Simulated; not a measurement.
# Band-structure calculation, with input and output: ThGa2 (part 1 of 2)

System: ThGa2 (slab, 12 atoms in the cell).
Method: DFT PBEsol, scalar-relativistic, plane waves, PAW, no spin polarisation.

It belongs to a series of runs on one base structure; here: bands of the relaxed slab. Figures and captions count atoms from 1; the log counts them from 0 in places.

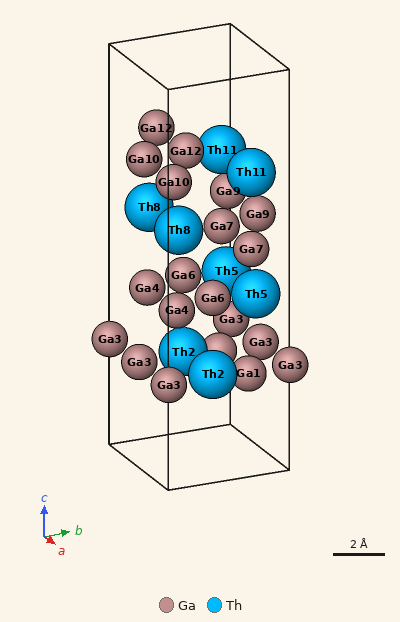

*The input geometry (spheres-only view of the 2 × 1 repeat of the cell, with the vacuum cut short, seen slightly off an axis; atoms are numbered from 1 in the order of the input).*

### Summary

| quantity | value |
| --- | --- |
| outcome | converged |
| electrons treated | 152 |
| free energy | −82174.3125 eV |
| work function, top face | 4.00 eV |
| work function, bottom face | 4.00 eV |
| Fermi energy | 3.964 eV |
| gap on the k-point mesh | none (metallic) |
| work function (upper face) | 4.00 eV |
| largest force (length of the vector) | 0.015 eV/Å |
| hardware | 2 threads of Arm Neoverse V2, 24 GiB of memory available, shared host |
| wall time | 7.5 min (CPU time 15 min) |
| peak memory | 2.8 GiB |

The program warns: the exchange-correlation potential is rough where the density is thin. Spin–orbit coupling is left out, which matters for Th.

### The input
```yaml
crystal:
  lattice:
    - [4.2181044089, 0.0, 0.0]
    - [-2.1090522044, 5.5630458874, 0.0]
    - [0.0, 0.0, 24.183528434]
  atoms:
    - { symbol: Ga, position: [0.4037416753, 0.8076729979, 0.3109546884] }
    - { symbol: Th, position: [0.7183404747, 0.4367509973, 0.3337268062] }
    - { symbol: Ga, position: [0.0028585787, 0.0058239474, 0.3416405955] }
    - { symbol: Ga, position: [0.1406934394, 0.2813695902, 0.4235487532] }
    - { symbol: Th, position: [0.4304527075, 0.8611071094, 0.4429597105] }
    - { symbol: Ga, position: [0.7186001751, 0.4370896449, 0.4612562247] }
    - { symbol: Ga, position: [0.8593796954, 0.7188701094, 0.538743801] }
    - { symbol: Th, position: [0.1475271669, 0.2948526482, 0.557040352] }
    - { symbol: Ga, position: [0.4372864836, 0.8745902564, 0.5764512424] }
    - { symbol: Ga, position: [0.5751212062, 0.1501356069, 0.6583593505] }
    - { symbol: Th, position: [0.8596393065, 0.7192085909, 0.666273223] }
    - { symbol: Ga, position: [0.1742381228, 0.3482865656, 0.6890452526] }
basis:
  ecutwfc: 420
kpoints:
  mp_grid: { grid: [9, 6, 1] }
  band_path:
    path: [[0.5, 0, 0], [0, 0, 0], [0, 0.5, 0], [0.5, 0.5, 0], [0, 0, 0]]
    npoints: 12
hamiltonian:
  xc: pbesol
scf:
  occupations: { method: gaussian, width: 0.1 }
  n_extra_bands: 50
output:
  forces: true
  eigenvalues: true
  hubbard: { sites: [{ species: Th, l: f }] }
  populations: true
  fatbands: true
  write_density: true
  write_potential: true
  elf: true
  volumetric_format: npy
efield:
  axis: 3
  dipole_correction: true
  ramp_width: 0.04
```

Command:
```bash
dft run input.yaml --threads 2 --pin off --max-ram 5632MiB --backend cpu --events-out ev --progress --plain --runs-dir out
```

### Log
```
Th: projections on atomic orbitals take those of the free atom [Xe 4f14 5d10] 5f0 6s2 6p6 6d2 7s2, of charge +0.00 (hamiltonian.pseudopotentials.projection_atoms); the dataset's partial waves leave at most 9.8e-5 of an orbital's norm unspanned inside its sphere
scf.n_extra_bands = 50 over 76 filled bands (N_el = 152.0): the run solves 126 bands
Engine: dft, aarch64-unknown-linux-gnu
Pseudopotentials: kind: paw
Pseudopotential: Ga, paw, valence charge 13, recommended cutoff 420 eV (normal), Ga.paw
Pseudopotential: Th, paw, valence charge 12, recommended cutoff 420 eV (normal), Th.paw
Functional definition: PBEsol
  exchange = pbesol_x
  correlation = pbesol_c
Crystal: 12 atoms, lattice volume = 567.479 Å³
Basis set: ecut = 420 eV, 10997 PW (Γ), exchange–correlation on 60×80×324 points (8 copies of the dense FFT grid, shifted against one another)
Bands: 126, of which v1, the nominal top of the filled ones, is band 76 counted from 1 (75 counted from 0)
Symmetry: 1 space group operations
k-points: 28 of 54 (time reversal used)
Non-local potential: Ga, projectors of the file, l = 0: 2, l = 1: 2, l = 2: 3, l = 3: 1
Non-local potential: Th, projectors of the file, l = 0: 3, l = 1: 2, l = 2: 2, l = 3: 3
PAW form: soft (Blöchl's): semilocal exchange-correlation on the pseudo side does not see the compensation charge
PAW frozen core: Ga, regenerated for the run's functional, and the local potential with it (the file was generated under x = pbe(κ = 0.804, μ = 0.2195149727645171), c = pbe(β = 0.06672455060314922))
PAW frozen core: Th, regenerated for the run's functional, and the local potential with it (the file was generated under x = pbe(κ = 0.804, μ = 0.2195149727645171), c = pbe(β = 0.06672455060314922))
PAW one-centre angular grid: Ga, 590 points (default); XC on 64 Gauss nodes
PAW one-centre angular grid: Th, 590 points (default); XC on 64 Gauss nodes
Initial density: superposition of atomic densities (neutral atoms: chi_scale 0, normalization atom), corrected by the library's trained network
Initial wavefunctions: pseudopotential atomic-orbital guess
Functional: x = pbesol(κ = 0.804, μ = 0.12345679012345678), c = pbesol(β = 0.046)
SCF iter   1: F=—  HF=-82174.317769 eV  |F-HF|=—  |Δ(HF+E_count)|=         —  Δρ=2.81e-3  dr2=5.51e-2  ethr=1.77e-3  p=0.000 e·Å  D=6.66e-8 V/Å  ΔV_dip=-0.00 eV  dr2_dipole=1.80e-8  V_vac-E_F(+/−)=3.89/3.89 eV  ⟨swp⟩=6.1  Hψ=14548  notcnv=0  defer=243
efield: sawtooth ramp at fractional position 0.9800 (placed from the atoms, in the widest stretch of the axis that holds none; the zero of the levels goes with the place), width 0.0400; the density the first Hamiltonian is built on has a dipole p = 0.000 e·Å; the dipole correction subtracts the counter field D = 6.66e-8 V/Å, which shifts the + side's vacuum level by -0.00 eV against the − side's; the planar-averaged density in the ramp window peaks in size at 1.5e-5 e/Å³
preconditioner: auto → LDOS  [metal: Δε(μ)=0.067 eV  Ē_g=14.566 eV  σ=0.100 eV  W_gap=0.34  n_scr=90 (ndim 8)  ℏωp=18.7 eV  f_vac=0.487  D(μ)=2.96/eV (n_scr^D=6)  β→1.0]
SCF iter   2: F=—  HF=-82174.330101 eV  |F-HF|=—  |Δ(HF+E_count)|=   1.23e-2  Δρ=2.17e-3  dr2=6.18e-2  ethr=3.63e-5  p=0.000 e·Å  D=2.13e-6 V/Å  ΔV_dip=-0.00 eV  dr2_dipole=4.30e-7  V_vac-E_F(+/−)=4.06/4.06 eV  ⟨swp⟩=2.0  Hψ=6361  notcnv=0  defer=1177
SCF iter   3: F=—  HF=-82174.315078 eV  |F-HF|=—  |Δ(HF+E_count)|=   1.50e-2  Δρ=8.05e-4  dr2=1.11e-2  ethr=3.63e-5  p=-0.000 e·Å  D=-1.92e-5 V/Å  ΔV_dip=0.00 eV  dr2_dipole=1.46e-7  V_vac-E_F(+/−)=3.98/3.98 eV  ⟨swp⟩=2.0  Hψ=4352  notcnv=0  defer=1177
SCF iter   4: F=—  HF=-82174.312487 eV  |F-HF|=—  |Δ(HF+E_count)|=   2.59e-3  Δρ=1.53e-4  dr2=2.69e-4  ethr=7.30e-6  p=-0.000 e·Å  D=-8.74e-7 V/Å  ΔV_dip=0.00 eV  dr2_dipole=1.94e-9  V_vac-E_F(+/−)=3.99/3.99 eV  ⟨swp⟩=2.0  Hψ=3983  notcnv=0  defer=1177
SCF iter   5: F=—  HF=-82174.312381 eV  |F-HF|=—  |Δ(HF+E_count)|=   1.06e-4  Δρ=3.79e-5  dr2=2.92e-5  ethr=1.77e-7  p=-0.000 e·Å  D=-1.26e-6 V/Å  ΔV_dip=0.00 eV  dr2_dipole=3.35e-11  V_vac-E_F(+/−)=3.99/3.99 eV  ⟨swp⟩=2.5  Hψ=4354  notcnv=0  defer=1177
SCF iter   6: F=—  HF=-82174.312452 eV  |F-HF|=—  |Δ(HF+E_count)|=   7.12e-5  Δρ=1.20e-5  dr2=1.62e-6  ethr=1.92e-8  p=-0.000 e·Å  D=-2.89e-7 V/Å  ΔV_dip=0.00 eV  dr2_dipole=1.27e-14  V_vac-E_F(+/−)=4.00/4.00 eV  ⟨swp⟩=2.0  Hψ=5195  notcnv=0  defer=499
SCF iter   7: F=—  HF=-82174.312452 eV  |F-HF|=—  |Δ(HF+E_count)|=   3.39e-7  Δρ=4.65e-6  dr2=2.24e-7  ethr=1.06e-9  p=-0.000 e·Å  D=-6.79e-8 V/Å  ΔV_dip=0.00 eV  dr2_dipole=6.61e-14  V_vac-E_F(+/−)=4.00/4.00 eV  ⟨swp⟩=2.2  Hψ=4301  notcnv=0  defer=499
SCF iter   8: F=-82174.312452 eV  HF=-82174.312452 eV  |F-HF|=6.56e-9  |Δ(HF+E_count)|=   4.37e-8  Δρ=1.58e-6  dr2=1.46e-8  ethr=6.58e-11  p=0.000 e·Å  D=2.47e-8 V/Å  ΔV_dip=-0.00 eV  dr2_dipole=2.47e-13  V_vac-E_F(+/−)=4.00/4.00 eV  ⟨swp⟩=22.6  Hψ=34175  notcnv=0
SCF 1 converged in 8 iterations: F = -82174.312452 eV  dr2 = 1.46e-8
  greatest PAW one-centre occupation: 0.994 electrons in one spin orbital (limit 2), on the Ga atom at site 11 (counted from 0), in its partial waves of l = 2
```

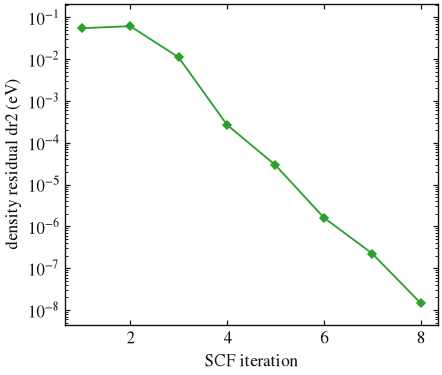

*Convergence of the self-consistent field: density residual dr2 against the SCF iteration.*

The residual falls almost steadily, with no more than small rises.

```
NSCF: frozen V_eff on 49 k-points
efield: sawtooth ramp at fractional position 0.9800 (kept from the solve that this one continues, or follows in the run), width 0.0400; the density the first Hamiltonian is built on has a dipole p = 0.000 e·Å; the dipole correction subtracts the counter field D = 2.47e-8 V/Å, which shifts the + side's vacuum level by -0.00 eV against the − side's; the planar-averaged density in the ramp window peaks in size at 6.9e-6 e/Å³
WARN: The output density's exchange-correlation potential varies sharply where the density is thin. Do not read a vacuum level from v_tot or v_xc, or from such a field of the output density. On a cell that repeats whose density bears no net charge and no dipole along the vacuum's axis use v_es (v_loc + v_h of the components); under efield.dipole_correction with no amplitude use v_es + v_field, which holds any external_charges[].barrier, or the levels of the report's work_function block, which leave it out; under a non-zero efield.amplitude the vacuum is tilted and has no level; on a cell that repeats and bears such a dipole with no correction it is tilted too, and efield.dipole_correction with no amplitude gives each side of its ramp a level where efield: is served; in a cell that repeats whose density bears a net charge (total_charge, or a fill off its count) it is curved and has none; of a slab under crystal.periodic whose density bears no net charge use v_es, which has a level on each side, short of where the two are joined; of another it falls or rises all the way out and has none; of a slab beside external_charges read slab_vacuum_level instead, which it has where they leave it neutral. The grid or the basis barely resolves most such structure, and the values can differ between equally converged runs; as a rule a tighter scf.convergence.dr2_threshold does not remove it. Where the density itself ripples (under the LDA too) a higher basis.ecutwfc lessens it. The files hold the spikes' plane waves up to the density's cutoff. Files: v_tot_of_output_density and the like, and their columns of v_z.tsv (output.write_potential); v_xc_of_output_density and the like, and their columns of v_comp_z.tsv (output.write_potential_components). Measured: with its Gaussian average of σ = 0.25 Å subtracted twice, the exchange-correlation potential is over 0.1 eV at 239 of the grid points where the equally averaged density (valence and model cores) is under 1e-3 e/Å³, and 0.335 eV at the most among them, at an averaged density of 4.6e-8 e/Å³. See output.write_potential in the manual, Limitations
SCF converged after 8 iterations
Free energy (F): -82174.312452 eV
Harris-Foulkes:  -82174.312452 eV  (|F-HF|=6.56e-9)
Internal energy: -82174.297689 eV  (E = F + TS)
E sigma→0 (E₀):  -82174.305071 eV
Entropy (-TS):   -0.014764 eV (-1.230 meV/atom)
Fermi energy:    3.964333 eV
Dipole field:    D = 0.000000 V/Å  (p = 0.000001 e·Å, saw-weighted, corrected)
Work function:   Φ+ = 3.9955 eV   Φ− = 3.9955 eV
Levels:          The Fermi level and band energies are counted from a zero that moves with the ramp; work functions are not
--- Per-component energies (eV) ---
  E_band       = -1424.084554
  E_kinetic    = 1826.470691
  E_local      = -125603.577942  (includes V_loc(G=0)·N_el)
  E_nonlocal   = 4017.610568
  E_hartree    = 61477.172682
  E_xc         = -2099.811060
  E_vxc        = -1185.278647  (∫ρ·V_xc dr)
  E_paw        = -63062.716221  (= ΣΔE_a)
  E_vpaw       = -3433.646189  (= ΣTr[D̂ρ^β])
  E_aug_tail   = -0.000936  (compensation charges beyond the density's cutoff)
  E_efield     = 0.000000  (sawtooth field / dipole correction)
  E_vefield    = -0.000000  (∫n·V_field dr)
  E_ewald      = 41263.101392
  E_core_change = 7.453137  (= ΣΔE_core)
  E_smearing   = -0.014764  (= −TS)
  E_closure    = -0.000000  (closes the sum)
  Σ components = -82174.312452   (vs F -82174.312452, Δ=0.00e0)
--- Forces (eV/Å), atoms counted from 1 ---
  atom   1  Ga     0.00045874     0.00083191    -0.00385723
  atom   2  Th    -0.00014263    -0.00059723     0.00266694
  atom   3  Ga    -0.00049192    -0.00203620    -0.00294955
  atom   4  Ga     0.00007362    -0.00004066     0.00417001
  atom   5  Th     0.00010170    -0.00611744    -0.01384499
  atom   6  Ga    -0.00028218    -0.00020550     0.00047186
  atom   7  Ga     0.00028250     0.00020439    -0.00047071
  atom   8  Th    -0.00010175     0.00611821     0.01383180
  atom   9  Ga    -0.00007360     0.00003512    -0.00417174
  atom  10  Ga     0.00049226     0.00204116     0.00295755
  atom  11  Th     0.00014323     0.00059643    -0.00266887
  atom  12  Ga    -0.00045911    -0.00083083     0.00386433
  max |Σ_I F_I| component: 8.54e-7 eV/Å
--- Band table (eV; the first three rows and the last of 28) ---
  k-point 0: bands = ["-35.9550", "-35.9550", "-35.6991", "-35.6848", "-13.9985", "-13.9958", "-13.9183", "-13.8913", "-13.7766", "-13.6491", "-13.6474", "-13.6158", "-13.6051", "-13.4336", "-13.4186", "-13.3759", "-10.8586", "-10.8543", "-10.7736", "-10.7235", "-10.7220", "-10.6919", "-10.6549", "-10.6493", "-10.6358", "-10.6240", "-10.5793", "-10.5656", "-10.5575", "-10.5553", "-10.4944", "-10.4904", "-10.4434", "-10.4363", "-10.4336", "-10.4091", "-10.4076", "-10.3879", "-10.3839", "-10.3657", "-10.3642", "-10.3638", "-10.3274", "-10.3269", "-10.3211", "-10.3039", "-10.2667", "-10.2601", "-10.2150", "-10.2141", "-10.2064", "-10.2060", "-10.1857", "-10.1821", "-10.1300", "-10.1289", "-5.5290", "-4.6963", "-3.9024", "-3.6938", "-0.7781", "-0.0061", "0.7441", "1.4883", "1.5415", "1.9175", "2.0015", "2.1369", "2.5154", "2.7063", "2.7658", "2.8120", "3.1750", "3.2122", "3.4235", "3.7625", "3.7756", "4.5703", "4.9415", "5.0699", "5.1789", "5.2311", "5.4345", "5.4576", "5.4899", "5.5440", "5.5968", "5.6055", "5.7148", "5.7614", "5.7655", "5.7673", "5.7785", "5.8387", "5.9440", "6.0052", "6.0096", "6.0785", "6.0845", "6.0923", "6.1524", "6.2809", "6.3481", "6.3514", "6.4619", "6.6147", "6.6735", "6.8909", "7.1820", "7.1986", "7.2517", "7.4481", "7.6018", "7.6814", "7.9860", "8.0792", "8.0866", "8.1603", "8.3277", "8.6791", "8.8828", "8.8894", "8.9778", "9.0374", "9.1516", "9.3152"]
```
